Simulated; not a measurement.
# Molecular dynamics of TiPH$_{3}$ClF$_{3}$ (part 1 of 3)

TiPH$_{3}$ClF$_{3}$, computed with RKS PBE/def2-SVP.

It belongs to a series of runs on one base structure; here: dynamics from the highest image of the converged band. Figures and captions count atoms from 1; the log counts them from 0 in places.

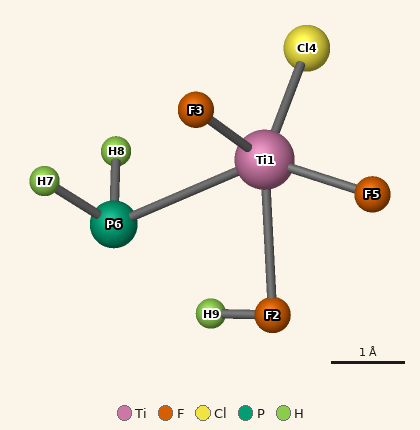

*The structure as given in the input (ball-and-stick view, seen at a tilt; atoms are numbered from 1 in the order of the input). Sticks mark near contacts.*

Bond lengths as drawn: Cl–Ti 2.18 Å, F–H 1.01 Å, F–Ti 1.73 to 2.18 Å, H–P 1.43 Å and P–Ti 2.68 Å.

## Input file
```yaml
crystal:
  periodic: [false, false, false]
  atoms:
    - { symbol: Ti, position_ang: [0.224492, 0.268631, -0.086554] }
    - { symbol: F, position_ang: [-0.323657, 0.128369, 2.016163] }
    - { symbol: F, position_ang: [1.763392, -0.263739, -0.679932] }
    - { symbol: Cl, position_ang: [-0.779781, 1.500217, -1.584702] }
    - { symbol: F, position_ang: [-0.728301, -1.204815, 0.009706] }
    - { symbol: P, position_ang: [1.195276, 2.322423, 1.332676] }
    - { symbol: H, position_ang: [2.532278, 2.118005, 0.865654] }
    - { symbol: H, position_ang: [0.802478, 3.356931, 0.429555] }
    - { symbol: H, position_ang: [0.143725, 1.003379, 2.217235] }
basis:
  gaussian: { orbitals: def2-SVP }
hamiltonian:
  xc: pbe
md:
  timestep: 0.5
  n_steps: 200
  ensemble: nve
  temperature: 100.0
  initial_velocities: maxwell_boltzmann
  seed: 5695
```

Hardware: 4 threads of Intel Xeon (Sapphire Rapids), 16 GiB of memory available, shared host.

Run as:
```bash
dft run input.yaml --threads 4 --pin off --max-ram 5120MiB --backend cpu --events-out ev --progress --plain --runs-dir out
```

## Log
```
Engine: dft, x86_64-unknown-linux-gnu
Functional definition: PBE
  parameter kappa = 0.804
  parameter beta = 0.06672455060314922
  exchange = pbe_x(kappa = kappa, mu = beta*pi^2/3)
  correlation = pbe_c(beta = beta)
1400 factors; their error is unknown
mean field evaluation 1: about -53087.9653 eV, gradient 5.5e1 eV
mean field evaluation 2: about -52766.3901 eV, gradient 4.4e2 eV
mean field evaluation 4: about -53086.2645 eV, gradient 5.6e1 eV
mean field evaluation 8: about -53093.0457 eV, gradient 6.1e-1 eV
mean field evaluation 16: about -53092.9941 eV, gradient 1.1e-3 eV
mean field -53092.99413695 eV, -1951.1315468090 hartree, gradient 3.3e-5 eV, S^2 0.000000; 0 other end points of the search recorded, 0 dependent functions left out
the calculation of the forces begins
reference -53092.99423430 eV, -1951.1315503866 hartree; 42, 42 occupied and 82, 82 virtual orbitals, 1400 factors
md step     0: t =     0.00 fs  T =   100.0 K  F+E_penalty+E_count = -53092.99413695 eV  E_kin = 0.090482 eV  conserved = -53092.90365495 eV  (31 SCF iters)
these checks for a lower state are left out or cut short: starts, cluster_reference, orbital_swaps, neighbouring_geometries, increment
1400 factors; their error is unknown
mean field -53092.99375181 eV, -1951.1315326553 hartree, gradient 9.8e-6 eV, S^2 0.000000; 0 other end points of the search recorded, 0 dependent functions left out
the calculation of the forces begins
reference -53092.99384918 eV, -1951.1315362336 hartree; 42, 42 occupied and 82, 82 virtual orbitals, 1400 factors
md step     1: t =     0.50 fs  T =    99.6 K  F+E_penalty+E_count = -53092.99375181 eV  E_kin = 0.090100 eV  conserved = -53092.90365181 eV  (36 SCF iters)
[... from here on the SCF iterations and repeated set-up lines of each step are left out, up to the last step ...]
md step     2: t =     1.00 fs  T =    98.5 K  F+E_penalty+E_count = -53092.99278106 eV  E_kin = 0.089136 eV  conserved = -53092.90364483 eV  (35 SCF iters)
md step     3: t =     1.50 fs  T =    96.9 K  F+E_penalty+E_count = -53092.99133176 eV  E_kin = 0.087696 eV  conserved = -53092.90363541 eV  (36 SCF iters)
md step     4: t =     2.00 fs  T =    95.0 K  F+E_penalty+E_count = -53092.98954900 eV  E_kin = 0.085924 eV  conserved = -53092.90362528 eV  (36 SCF iters)
md step     5: t =     2.50 fs  T =    92.8 K  F+E_penalty+E_count = -53092.98758788 eV  E_kin = 0.083971 eV  conserved = -53092.90361732 eV  (35 SCF iters)
md step     6: t =     3.00 fs  T =    90.6 K  F+E_penalty+E_count = -53092.98557954 eV  E_kin = 0.081968 eV  conserved = -53092.90361191 eV  (36 SCF iters)
md step     7: t =     3.50 fs  T =    88.4 K  F+E_penalty+E_count = -53092.98360987 eV  E_kin = 0.079999 eV  conserved = -53092.90361038 eV  (36 SCF iters)
md step     8: t =     4.00 fs  T =    86.3 K  F+E_penalty+E_count = -53092.98170377 eV  E_kin = 0.078091 eV  conserved = -53092.90361269 eV  (35 SCF iters)
md step     9: t =     4.50 fs  T =    84.2 K  F+E_penalty+E_count = -53092.97982675 eV  E_kin = 0.076209 eV  conserved = -53092.90361787 eV  (36 SCF iters)
md step    10: t =     5.00 fs  T =    82.1 K  F+E_penalty+E_count = -53092.97789987 eV  E_kin = 0.074276 eV  conserved = -53092.90362424 eV  (36 SCF iters)
md step    11: t =     5.50 fs  T =    79.8 K  F+E_penalty+E_count = -53092.97582518 eV  E_kin = 0.072195 eV  conserved = -53092.90363000 eV  (36 SCF iters)
md step    12: t =     6.00 fs  T =    77.2 K  F+E_penalty+E_count = -53092.97351423 eV  E_kin = 0.069881 eV  conserved = -53092.90363350 eV  (36 SCF iters)
md step    13: t =     6.50 fs  T =    74.4 K  F+E_penalty+E_count = -53092.97091376 eV  E_kin = 0.067280 eV  conserved = -53092.90363369 eV  (36 SCF iters)
md step    14: t =     7.00 fs  T =    71.2 K  F+E_penalty+E_count = -53092.96802265 eV  E_kin = 0.064392 eV  conserved = -53092.90363023 eV  (36 SCF iters)
md step    15: t =     7.50 fs  T =    67.7 K  F+E_penalty+E_count = -53092.96489723 eV  E_kin = 0.061274 eV  conserved = -53092.90362356 eV  (28 SCF iters)
md step    16: t =     8.00 fs  T =    64.1 K  F+E_penalty+E_count = -53092.96164447 eV  E_kin = 0.058030 eV  conserved = -53092.90361474 eV  (28 SCF iters)
md step    17: t =     8.50 fs  T =    60.6 K  F+E_penalty+E_count = -53092.95840518 eV  E_kin = 0.054800 eV  conserved = -53092.90360524 eV  (28 SCF iters)
md step    18: t =     9.00 fs  T =    57.2 K  F+E_penalty+E_count = -53092.95533082 eV  E_kin = 0.051734 eV  conserved = -53092.90359663 eV  (25 SCF iters)
md step    19: t =     9.50 fs  T =    54.1 K  F+E_penalty+E_count = -53092.95255845 eV  E_kin = 0.048968 eV  conserved = -53092.90359034 eV  (27 SCF iters)
md step    20: t =    10.00 fs  T =    51.5 K  F+E_penalty+E_count = -53092.95018825 eV  E_kin = 0.046601 eV  conserved = -53092.90358736 eV  (27 SCF iters)
md step    21: t =    10.50 fs  T =    49.4 K  F+E_penalty+E_count = -53092.94826740 eV  E_kin = 0.044679 eV  conserved = -53092.90358818 eV  (27 SCF iters)
md step    22: t =    11.00 fs  T =    47.7 K  F+E_penalty+E_count = -53092.94678296 eV  E_kin = 0.043190 eV  conserved = -53092.90359258 eV  (27 SCF iters)
md step    23: t =    11.50 fs  T =    46.5 K  F+E_penalty+E_count = -53092.94566499 eV  E_kin = 0.042065 eV  conserved = -53092.90359959 eV  (27 SCF iters)
md step    24: t =    12.00 fs  T =    45.5 K  F+E_penalty+E_count = -53092.94480036 eV  E_kin = 0.041192 eV  conserved = -53092.90360818 eV  (27 SCF iters)
md step    25: t =    12.50 fs  T =    44.7 K  F+E_penalty+E_count = -53092.94405297 eV  E_kin = 0.040436 eV  conserved = -53092.90361659 eV  (27 SCF iters)
md step    26: t =    13.00 fs  T =    43.8 K  F+E_penalty+E_count = -53092.94328997 eV  E_kin = 0.039667 eV  conserved = -53092.90362320 eV  (27 SCF iters)
md step    27: t =    13.50 fs  T =    42.9 K  F+E_penalty+E_count = -53092.94240721 eV  E_kin = 0.038780 eV  conserved = -53092.90362673 eV  (27 SCF iters)
md step    28: t =    14.00 fs  T =    41.7 K  F+E_penalty+E_count = -53092.94134967 eV  E_kin = 0.037723 eV  conserved = -53092.90362645 eV  (27 SCF iters)
md step    29: t =    14.50 fs  T =    40.3 K  F+E_penalty+E_count = -53092.94012250 eV  E_kin = 0.036500 eV  conserved = -53092.90362244 eV  (27 SCF iters)
md step    30: t =    15.00 fs  T =    38.9 K  F+E_penalty+E_count = -53092.93878939 eV  E_kin = 0.035174 eV  conserved = -53092.90361550 eV  (27 SCF iters)
md step    31: t =    15.50 fs  T =    37.4 K  F+E_penalty+E_count = -53092.93745871 eV  E_kin = 0.033851 eV  conserved = -53092.90360764 eV  (27 SCF iters)
md step    32: t =    16.00 fs  T =    36.1 K  F+E_penalty+E_count = -53092.93625707 eV  E_kin = 0.032657 eV  conserved = -53092.90360027 eV  (27 SCF iters)
md step    33: t =    16.50 fs  T =    35.0 K  F+E_penalty+E_count = -53092.93530066 eV  E_kin = 0.031705 eV  conserved = -53092.90359540 eV  (27 SCF iters)
md step    34: t =    17.00 fs  T =    34.3 K  F+E_penalty+E_count = -53092.93466597 eV  E_kin = 0.031072 eV  conserved = -53092.90359430 eV  (27 SCF iters)
md step    35: t =    17.50 fs  T =    34.0 K  F+E_penalty+E_count = -53092.93437012 eV  E_kin = 0.030773 eV  conserved = -53092.90359737 eV  (27 SCF iters)
md step    36: t =    18.00 fs  T =    34.0 K  F+E_penalty+E_count = -53092.93436491 eV  E_kin = 0.030761 eV  conserved = -53092.90360400 eV  (27 SCF iters)
md step    37: t =    18.50 fs  T =    34.2 K  F+E_penalty+E_count = -53092.93454607 eV  E_kin = 0.030933 eV  conserved = -53092.90361275 eV  (33 SCF iters)
md step    38: t =    19.00 fs  T =    34.4 K  F+E_penalty+E_count = -53092.93477506 eV  E_kin = 0.031154 eV  conserved = -53092.90362128 eV  (27 SCF iters)
md step    39: t =    19.50 fs  T =    34.6 K  F+E_penalty+E_count = -53092.93491049 eV  E_kin = 0.031282 eV  conserved = -53092.90362862 eV  (27 SCF iters)
md step    40: t =    20.00 fs  T =    34.5 K  F+E_penalty+E_count = -53092.93483530 eV  E_kin = 0.031202 eV  conserved = -53092.90363282 eV  (27 SCF iters)
md step    41: t =    20.50 fs  T =    34.1 K  F+E_penalty+E_count = -53092.93448237 eV  E_kin = 0.030849 eV  conserved = -53092.90363306 eV  (27 SCF iters)
md step    42: t =    21.00 fs  T =    33.4 K  F+E_penalty+E_count = -53092.93384686 eV  E_kin = 0.030218 eV  conserved = -53092.90362936 eV  (27 SCF iters)
md step    43: t =    21.50 fs  T =    32.5 K  F+E_penalty+E_count = -53092.93298631 eV  E_kin = 0.029364 eV  conserved = -53092.90362248 eV  (27 SCF iters)
md step    44: t =    22.00 fs  T =    31.4 K  F+E_penalty+E_count = -53092.93200878 eV  E_kin = 0.028395 eV  conserved = -53092.90361374 eV  (27 SCF iters)
md step    45: t =    22.50 fs  T =    30.3 K  F+E_penalty+E_count = -53092.93105218 eV  E_kin = 0.027447 eV  conserved = -53092.90360483 eV  (27 SCF iters)
md step    46: t =    23.00 fs  T =    29.5 K  F+E_penalty+E_count = -53092.93025861 eV  E_kin = 0.026661 eV  conserved = -53092.90359717 eV  (27 SCF iters)
md step    47: t =    23.50 fs  T =    28.9 K  F+E_penalty+E_count = -53092.92974955 eV  E_kin = 0.026157 eV  conserved = -53092.90359213 eV  (27 SCF iters)
md step    48: t =    24.00 fs  T =    28.8 K  F+E_penalty+E_count = -53092.92960478 eV  E_kin = 0.026014 eV  conserved = -53092.90359053 eV  (27 SCF iters)
md step    49: t =    24.50 fs  T =    29.0 K  F+E_penalty+E_count = -53092.92984945 eV  E_kin = 0.026257 eV  conserved = -53092.90359257 eV  (27 SCF iters)
md step    50: t =    25.00 fs  T =    29.7 K  F+E_penalty+E_count = -53092.93045124 eV  E_kin = 0.026853 eV  conserved = -53092.90359776 eV  (27 SCF iters)
md step    51: t =    25.50 fs  T =    30.6 K  F+E_penalty+E_count = -53092.93132816 eV  E_kin = 0.027723 eV  conserved = -53092.90360512 eV  (27 SCF iters)
md step    52: t =    26.00 fs  T =    31.8 K  F+E_penalty+E_count = -53092.93236540 eV  E_kin = 0.028752 eV  conserved = -53092.90361294 eV  (27 SCF iters)
md step    53: t =    26.50 fs  T =    33.0 K  F+E_penalty+E_count = -53092.93343978 eV  E_kin = 0.029820 eV  conserved = -53092.90361968 eV  (27 SCF iters)
md step    54: t =    27.00 fs  T =    34.1 K  F+E_penalty+E_count = -53092.93444551 eV  E_kin = 0.030822 eV  conserved = -53092.90362383 eV  (27 SCF iters)
md step    55: t =    27.50 fs  T =    35.0 K  F+E_penalty+E_count = -53092.93531775 eV  E_kin = 0.031693 eV  conserved = -53092.90362441 eV  (27 SCF iters)
md step    56: t =    28.00 fs  T =    35.8 K  F+E_penalty+E_count = -53092.93604799 eV  E_kin = 0.032427 eV  conserved = -53092.90362117 eV  (27 SCF iters)
md step    57: t =    28.50 fs  T =    36.6 K  F+E_penalty+E_count = -53092.93668766 eV  E_kin = 0.033073 eV  conserved = -53092.90361467 eV  (27 SCF iters)
md step    58: t =    29.00 fs  T =    37.3 K  F+E_penalty+E_count = -53092.93733833 eV  E_kin = 0.033732 eV  conserved = -53092.90360645 eV  (27 SCF iters)
md step    59: t =    29.50 fs  T =    38.2 K  F+E_penalty+E_count = -53092.93812922 eV  E_kin = 0.034531 eV  conserved = -53092.90359838 eV  (27 SCF iters)
md step    60: t =    30.00 fs  T =    39.3 K  F+E_penalty+E_count = -53092.93918736 eV  E_kin = 0.035595 eV  conserved = -53092.90359235 eV  (27 SCF iters)
md step    61: t =    30.50 fs  T =    40.9 K  F+E_penalty+E_count = -53092.94060705 eV  E_kin = 0.037017 eV  conserved = -53092.90358996 eV  (27 SCF iters)
md step    62: t =    31.00 fs  T =    42.9 K  F+E_penalty+E_count = -53092.94242550 eV  E_kin = 0.038834 eV  conserved = -53092.90359193 eV  (32 SCF iters)
md step    63: t =    31.50 fs  T =    45.3 K  F+E_penalty+E_count = -53092.94461129 eV  E_kin = 0.041013 eV  conserved = -53092.90359805 eV  (26 SCF iters)
md step    64: t =    32.00 fs  T =    48.0 K  F+E_penalty+E_count = -53092.94706821 eV  E_kin = 0.043461 eV  conserved = -53092.90360712 eV  (27 SCF iters)
md step    65: t =    32.50 fs  T =    50.9 K  F+E_penalty+E_count = -53092.94965335 eV  E_kin = 0.046036 eV  conserved = -53092.90361741 eV  (27 SCF iters)
md step    66: t =    33.00 fs  T =    53.7 K  F+E_penalty+E_count = -53092.95220474 eV  E_kin = 0.048578 eV  conserved = -53092.90362696 eV  (27 SCF iters)
md step    67: t =    33.50 fs  T =    56.3 K  F+E_penalty+E_count = -53092.95457186 eV  E_kin = 0.050938 eV  conserved = -53092.90363409 eV  (27 SCF iters)
md step    68: t =    34.00 fs  T =    58.6 K  F+E_penalty+E_count = -53092.95664206 eV  E_kin = 0.053004 eV  conserved = -53092.90363775 eV  (27 SCF iters)
md step    69: t =    34.50 fs  T =    60.5 K  F+E_penalty+E_count = -53092.95835775 eV  E_kin = 0.054720 eV  conserved = -53092.90363760 eV  (27 SCF iters)
md step    70: t =    35.00 fs  T =    62.0 K  F+E_penalty+E_count = -53092.95972150 eV  E_kin = 0.056087 eV  conserved = -53092.90363407 eV  (27 SCF iters)
md step    71: t =    35.50 fs  T =    63.2 K  F+E_penalty+E_count = -53092.96078936 eV  E_kin = 0.057161 eV  conserved = -53092.90362824 eV  (27 SCF iters)
md step    72: t =    36.00 fs  T =    64.1 K  F+E_penalty+E_count = -53092.96165429 eV  E_kin = 0.058033 eV  conserved = -53092.90362149 eV  (27 SCF iters)
md step    73: t =    36.50 fs  T =    65.0 K  F+E_penalty+E_count = -53092.96242390 eV  E_kin = 0.058809 eV  conserved = -53092.90361533 eV  (27 SCF iters)
md step    74: t =    37.00 fs  T =    65.9 K  F+E_penalty+E_count = -53092.96319650 eV  E_kin = 0.059585 eV  conserved = -53092.90361108 eV  (27 SCF iters)
md step    75: t =    37.50 fs  T =    66.8 K  F+E_penalty+E_count = -53092.96403983 eV  E_kin = 0.060430 eV  conserved = -53092.90360969 eV  (26 SCF iters)
md step    76: t =    38.00 fs  T =    67.8 K  F+E_penalty+E_count = -53092.96497589 eV  E_kin = 0.061364 eV  conserved = -53092.90361157 eV  (27 SCF iters)
md step    77: t =    38.50 fs  T =    68.9 K  F+E_penalty+E_count = -53092.96597446 eV  E_kin = 0.062358 eV  conserved = -53092.90361646 eV  (28 SCF iters)
md step    78: t =    39.00 fs  T =    70.0 K  F+E_penalty+E_count = -53092.96695664 eV  E_kin = 0.063333 eV  conserved = -53092.90362366 eV  (28 SCF iters)
md step    79: t =    39.50 fs  T =    70.9 K  F+E_penalty+E_count = -53092.96780742 eV  E_kin = 0.064176 eV  conserved = -53092.90363183 eV  (28 SCF iters)
md step    80: t =    40.00 fs  T =    71.6 K  F+E_penalty+E_count = -53092.96839660 eV  E_kin = 0.064757 eV  conserved = -53092.90363973 eV  (28 SCF iters)
md step    81: t =    40.50 fs  T =    71.8 K  F+E_penalty+E_count = -53092.96860228 eV  E_kin = 0.064957 eV  conserved = -53092.90364520 eV  (28 SCF iters)
md step    82: t =    41.00 fs  T =    71.5 K  F+E_penalty+E_count = -53092.96833718 eV  E_kin = 0.064690 eV  conserved = -53092.90364733 eV  (28 SCF iters)
md step    83: t =    41.50 fs  T =    70.6 K  F+E_penalty+E_count = -53092.96756704 eV  E_kin = 0.063921 eV  conserved = -53092.90364568 eV  (28 SCF iters)
md step    84: t =    42.00 fs  T =    69.3 K  F+E_penalty+E_count = -53092.96632023 eV  E_kin = 0.062680 eV  conserved = -53092.90363994 eV  (28 SCF iters)
md step    85: t =    42.50 fs  T =    67.5 K  F+E_penalty+E_count = -53092.96468697 eV  E_kin = 0.061056 eV  conserved = -53092.90363125 eV  (28 SCF iters)
md step    86: t =    43.00 fs  T =    65.4 K  F+E_penalty+E_count = -53092.96280378 eV  E_kin = 0.059183 eV  conserved = -53092.90362116 eV  (33 SCF iters)
md step    87: t =    43.50 fs  T =    63.2 K  F+E_penalty+E_count = -53092.96082892 eV  E_kin = 0.057217 eV  conserved = -53092.90361163 eV  (27 SCF iters)
md step    88: t =    44.00 fs  T =    61.1 K  F+E_penalty+E_count = -53092.95891255 eV  E_kin = 0.055308 eV  conserved = -53092.90360451 eV  (27 SCF iters)
md step    89: t =    44.50 fs  T =    59.2 K  F+E_penalty+E_count = -53092.95716819 eV  E_kin = 0.053567 eV  conserved = -53092.90360085 eV  (27 SCF iters)
```

Cost: the PBE/def2-SVP dynamics run behind this (9 atoms in its input) took 3.6 min on 4 threads of Intel Xeon Platinum 8488C (Sapphire Rapids). The machine was shared with other jobs. The program was a development build.
